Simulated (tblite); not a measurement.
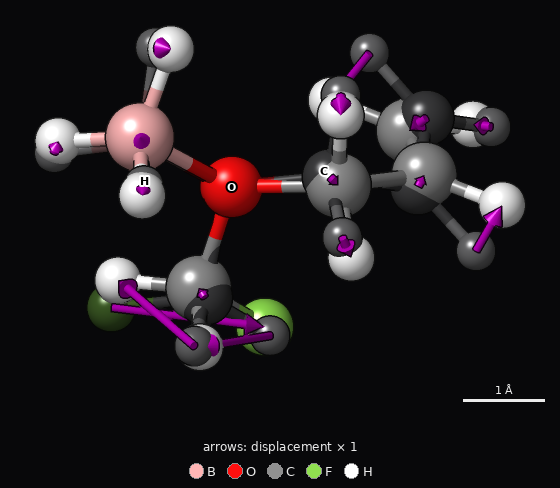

A relaxation of C4H10BFO. The starting structure is drawn faded, the final one solid; purple arrows show the displacements, at their true length. The two geometries are superimposed by the best rigid fit.

Style: ball-and-stick. Shown at a tilt.

Method: tblite, GFN2-xTB geometry optimisation, gas phase. 

> What did the optimiser do to the structure, and how much energy did it gain?

The F atom moves most after the best rigid fit: 1.94 Å. Largest moves by element: F 1.94 Å, H 1.90 Å, C 0.31 Å, B 0.25 Å, O 0.13 Å. Some distances before and after: B–O 1.496 → 1.683 Å, C–F 1.404 → 1.364 Å, C–O 1.422 → 1.385 Å, C–H 1.118 → 1.094 Å. Among the angles between lasting bonds that change: O–B–H 110.8° → 103.3°, H–B–H 106.8° → 114.1°, O–B–H 111.8° → 105.3°. Among other motions, groups turn about C–O by about 110°, C–C by about 35°. After 165 geometry steps the energy has fallen by 14.9 kcal/mol.

Timing: a run of the GFN2-xTB geometry optimisation behind this (17 atoms in its input) needed 1.4 s of wall time on one thread of Intel Xeon, with a peak memory of 0.18 GiB. The host was shared, so the time is rough.
